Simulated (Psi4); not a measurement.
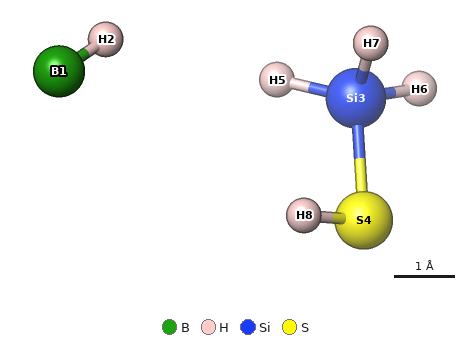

Fig. 1: The input geometry (ball-and-stick view, seen at a tilt; atoms are numbered from 1 in the order of the input).

**BSiH₅S: interaction calculation (part 1 of 2)**

BSiH₅S, SMILES [BH].[SiH3]S, computed with B97-3c/def2-mTZVP, RKS (Psi4 1.11).

### Input (job.inp)
```
memory 1.6 GB

molecule dimer {
  0 1
  B      0.000000     0.000000    -0.616200
  H      0.000000     0.000000     0.616200
  --
  0 1
  Si     3.009660     1.163000     3.990910
  S      4.436130     2.216310     2.797900
  H      1.618410     1.566090     3.663680
  H      3.330360     1.540340     5.387870
  H      3.134090    -0.306960     3.821380
  H      3.975150     1.741680     1.628430
  symmetry c1
  no_reorient
  no_com
}

set reference rks

energy("b97-3c", bsse_type='nocp')
```

Launch command:
```bash
psi4 job.inp job.out -n 1
```

### What the program printed
```
Psi4 1.11 release

  //>>>>>>>>>>>>>>>>>>>>>>>>>>>>>>>>>>>//
  //   ManyBody Setup: N-Body Levels 2 //
  //<<<<<<<<<<<<<<<<<<<<<<<<<<<<<<<<<<<//

    Model chemistry "(auto)" (§A):          3
        Number of 1-body computations:      2 (nocp: 2, cp: 0, vmfc_compute: 0)
        Number of 2-body computations:      1 (nocp: 1, cp: 0, vmfc_compute: 0)

    -----------------------------------------------------------------------
                               Psi4 1.11 release

    h
    h
    h

    -----------------------------------------------------------------------

    Memory:     1.5 GiB
    Threads:    1
                ecpint, einsums, f̶o̶r̶t̶e̶, gauxc, gcp, g̶d̶m̶a̶, geometric, g̶p̶u̶_̶d̶f̶c̶c̶,
                i̶n̶t̶e̶g̶r̶a̶t̶o̶r̶x̶x̶, i̶p̶i̶, libefp, m̶d̶i̶, m̶p̶2̶d̶, m̶r̶c̶c̶, ooo,
                o̶p̶e̶n̶f̶e̶r̶m̶i̶o̶n̶p̶s̶i̶4̶, pcmsolver, p̶s̶i̶4̶f̶o̶c̶k̶c̶i̶, p̶s̶i̶x̶a̶s̶,
                p̶y̶e̶i̶n̶s̶u̶m̶s̶, r̶e̶s̶p̶, s̶i̶m̶i̶n̶t̶, s̶n̶s̶m̶p̶2̶,
                v̶2̶r̶d̶m̶_̶c̶a̶s̶s̶c̶f̶

   => Loading Basis Set <=

    Name: DEF2-MTZVP
    Role: ORBITAL
    Keyword: BASIS

   => B973C: Empirical Dispersion <=

        s6 =       1.000000
        s8 =       1.500000
        a1 =       0.370000
        a2 =       4.100000
        s9 =       1.000000

         ---------------------------------------------------------
                                   SCF
                              RKS Reference
                        1 Threads,   1525 MiB Core
         ---------------------------------------------------------

  ==> Geometry <==

    Molecular point group: c1
    Full point group: C_inf_v

    Geometry (in Bohr), charge = 0, multiplicity = 1:

       Center              X                  Y                   Z               Mass
    ------------   -----------------  -----------------  -----------------  -----------------
         B            0.000000000000     0.000000000000    -1.164449238507    11.009305360000
         H            0.000000000000     0.000000000000     1.164449238507     1.007825032230

  Running in c1 symmetry.

  Rotational constants: A = ************  B =      3.69447  C =      3.69447 [cm^-1]
  Rotational constants: A = ************  B = 110757.47284  C = 110757.47284 [MHz]
  Nuclear repulsion =    2.146937725860136

  Charge       = 0
  Multiplicity = 1
  Electrons    = 6
  Nalpha       = 3
  Nbeta        = 3

  ==> Algorithm <==

  SCF Algorithm Type is DF.
  DIIS enabled.
  MOM disabled.
  Fractional occupation disabled.
  Guess Type is SAD.
  Energy threshold   = 1.00e-06
  Density threshold  = 1.00e-06
  Integral threshold = 1.00e-12

  ==> Primary Basis <==

  Basis Set: DEF2-MTZVP
    Blend: DEF2-MTZVP
    Number of shells: 12
    Number of basis functions: 22
    Number of Cartesian functions: 23
    Spherical Harmonics?: true
    Max angular momentum: 2

  ==> DFT Potential <==

   => LibXC <=

    Version 7.1.2

   => Composite Functional: B973C <=

    Deriv               =              1
    GGA                 =           TRUE
    Meta                =          FALSE

    Exchange Hybrid     =          FALSE
    MP2 Hybrid          =          FALSE

   => Exchange-Correlation Functionals <=

   => LibXC Density Thresholds  <==

    XC_GGA_XC_B97_3C:  1.00E-14

   => Molecular Quadrature <=

    Radial Scheme          =       TREUTLER
    Pruning Scheme         =           NONE
    Nuclear Scheme         =       TREUTLER

    Blocking Scheme        =         OCTREE
    BS radius alpha        =              1
    Pruning alpha          =              1
    Radial Points          =             75
    Spherical Points       =            302
    Total Points           =          44025
    Total Blocks           =            398
    Max Points             =            256
    Max Functions          =             22
    Weights Tolerance      =       1.00E-15

   => Loading Basis Set <=

    Name: (DEF2-MTZVP AUX)
    Role: JKFIT
    Keyword: DF_BASIS_SCF

  ==> Integral Setup <==

  DFHelper Memory: AOs need 0.001 GiB; user supplied 1.090 GiB.
  SCF_SUBTYPE=INCORE selected. In-core MEM_DF algorithm will be used.
  Using in-core AOs.

  ==> MemDFJK: Density-Fitted J/K Matrices <==

    J tasked:                   Yes
    K tasked:                    No
    wK tasked:                   No
    Memory [MiB]:              1116
    Algorithm:                 Core
    Schwarz Cutoff:           1E-12
    Mask sparsity (%):       0.0000
    Fitting Condition:        1E-10

   => Auxiliary Basis Set <=

  Basis Set: (DEF2-MTZVP AUX)
    Blend: DEF2-UNIVERSAL-JKFIT
    Number of shells: 31
    Number of basis functions: 93
    Number of Cartesian functions: 109
    Spherical Harmonics?: true
    Max angular momentum: 4

  Cached 100.0% of DFT collocation blocks in 0.027 [GiB].

  Minimum eigenvalue in the overlap matrix is 1.6578272276E-02.
  Reciprocal condition number of the overlap matrix is 3.8911076652E-03.
    Using symmetric orthogonalization.

  ==> Pre-Iterations <==

  SCF Guess: Superposition of Atomic Densities via on-the-fly atomic UHF (no occupation information).

   -------------------------
    Irrep   Nso     Nmo
   -------------------------
     A         22      22
   -------------------------
    Total      22      22
   -------------------------

  ==> Iterations <==

                           Total Energy        Delta E     RMS |[F,P]|

   @DF-RKS iter SAD:   -24.90420522571506   -2.49042e+01   0.00000e+00
   @DF-RKS iter   1:   -25.24670285746065   -3.42498e-01   6.97256e-03 ADIIS/DIIS
   @DF-RKS iter   2:   -25.26146335296015   -1.47605e-02   3.68072e-03 ADIIS/DIIS
   @DF-RKS iter   3:   -25.26724459544596   -5.78124e-03   7.20578e-04 ADIIS/DIIS
   @DF-RKS iter   4:   -25.26746310444595   -2.18509e-04   8.72122e-05 DIIS
   @DF-RKS iter   5:   -25.26746666747558   -3.56303e-06   7.42430e-06 DIIS
   @DF-RKS iter   6:   -25.26746669289888   -2.54233e-08   2.43664e-07 DIIS
  Energy and wave function converged.

  ==> Post-Iterations <==

   Electrons on quadrature grid:
      Ntotal   =    6.0000001108 ; deviation = 1.108e-07

    Orbital Energies [Eh]
    ---------------------

    Doubly Occupied:

       1A     -6.615895     2A     -0.439057     3A     -0.201801

    Virtual:

       4A     -0.118838     5A     -0.118838     6A      0.058847
       7A      0.111376     8A      0.133674     9A      0.138116
      10A      0.138116    11A      0.441944    12A      0.690745
      13A      0.833699    14A      0.854848    15A      0.854848
      16A      1.401612    17A      1.401612    18A      1.423912
      19A      1.423912    20A      1.671249    21A      2.392433
      22A     13.101551

    Final Occupation by Irrep:
              A
    DOCC [     3 ]
    NA   [     3 ]
    NB   [     3 ]

  @DF-RKS Final Energy:   -25.26746669289888

   => Energetics <=

    Nuclear Repulsion Energy =              2.1469377258601359
    One-Electron Energy =                 -37.2279391227917245
    Two-Electron Energy =                  14.0812376512399382
    DFT Exchange-Correlation Energy =      -4.2656261570159710
    Empirical Dispersion Energy =          -0.0020767901912530
    VV10 Nonlocal Energy =                  0.0000000000000000
    Total Energy =                        -25.2674666928988785

Computation Completed

Properties will be evaluated at   0.000000,   0.000000,   0.000000 [a0]

Properties computed using the SCF density matrix

 Multipole Moments:

 ------------------------------------------------------------------------------------
     Multipole            Electronic (a.u.)      Nuclear  (a.u.)        Total (a.u.)
 ------------------------------------------------------------------------------------

 L = 1.  Multiply by 2.5417464519 to convert [e a0] to [Debye]
 Dipole X            :          0.0000000            0.0000000            0.0000000
 Dipole Y            :         -0.0000000            0.0000000           -0.0000000
 Dipole Z            :          5.2707967           -4.6577970            0.6129998
 Magnitude           :                                                    0.6129998

 ------------------------------------------------------------------------------------

	total time  =          1 seconds =       0.02 minutes

    Psi4 run time: 0:00:01.04

    -----------------------------------------------------------------------
                               Psi4 1.11 release

    h
    h
    h

    -----------------------------------------------------------------------

    Memory:     1.5 GiB
    Threads:    1
                ecpint, einsums, f̶o̶r̶t̶e̶, gauxc, gcp, g̶d̶m̶a̶, geometric, g̶p̶u̶_̶d̶f̶c̶c̶,
                i̶n̶t̶e̶g̶r̶a̶t̶o̶r̶x̶x̶, i̶p̶i̶, libefp, m̶d̶i̶, m̶p̶2̶d̶, m̶r̶c̶c̶, ooo,
                o̶p̶e̶n̶f̶e̶r̶m̶i̶o̶n̶p̶s̶i̶4̶, pcmsolver, p̶s̶i̶4̶f̶o̶c̶k̶c̶i̶, p̶s̶i̶x̶a̶s̶,
                p̶y̶e̶i̶n̶s̶u̶m̶s̶, r̶e̶s̶p̶, s̶i̶m̶i̶n̶t̶, s̶n̶s̶m̶p̶2̶,
                v̶2̶r̶d̶m̶_̶c̶a̶s̶s̶c̶f̶

  ==> Geometry <==

    Molecular point group: c1
    Full point group: C1

    Geometry (in Bohr), charge = 0, multiplicity = 1:

       Center              X                  Y                   Z               Mass
    ------------   -----------------  -----------------  -----------------  -----------------
         SI           5.687433130745     2.197751483908     7.541726891351    27.976926534650
         S            8.383070756927     4.188218909113     5.287264726418    31.972071174400
         H            3.058351658702     2.959481187818     6.923351811317     1.007825032230
         H            6.293468299180     2.910820740088    10.181598699571     1.007825032230
         H            5.922571752536    -0.580070331471     7.221361621302     1.007825032230
         H            7.511944807614     3.291298198187     3.077286714479     1.007825032230

  Running in c1 symmetry.

  Rotational constants: A =      0.22320  B =      0.00932  C =      0.00898 [cm^-1]
  Rotational constants: A =   6691.49400  B =    279.41156  C =    269.08175 [MHz]
  Nuclear repulsion =   89.238728127288795

  Charge       = 0
  Multiplicity = 1
  Electrons    = 34
  Nalpha       = 17
  Nbeta        = 17

  ==> Primary Basis <==

  Basis Set: DEF2-MTZVP
    Blend: DEF2-MTZVP
    Number of shells: 32
    Number of basis functions: 56
    Number of Cartesian functions: 58
    Spherical Harmonics?: true
    Max angular momentum: 2

   => Molecular Quadrature <=

    Radial Scheme          =       TREUTLER
    Pruning Scheme         =           NONE
    Nuclear Scheme         =       TREUTLER

    Blocking Scheme        =         OCTREE
    BS radius alpha        =              1
    Pruning alpha          =              1
    Radial Points          =             75
    Spherical Points       =            302
    Total Points           =         130321
    Total Blocks           =           1049
    Max Points             =            255
    Max Functions          =             56
    Weights Tolerance      =       1.00E-15

  ==> Integral Setup <==

  DFHelper Memory: AOs need 0.009 GiB; user supplied 0.941 GiB.
  SCF_SUBTYPE=INCORE selected. In-core MEM_DF algorithm will be used.
  Using in-core AOs.

  ==> MemDFJK: Density-Fitted J/K Matrices <==
```

The Psi4 run behind this (8 atoms in its input) took 10 s (wall time) on one thread of Intel Xeon at 2.6 GHz (Ice Lake). The host was shared with other jobs.
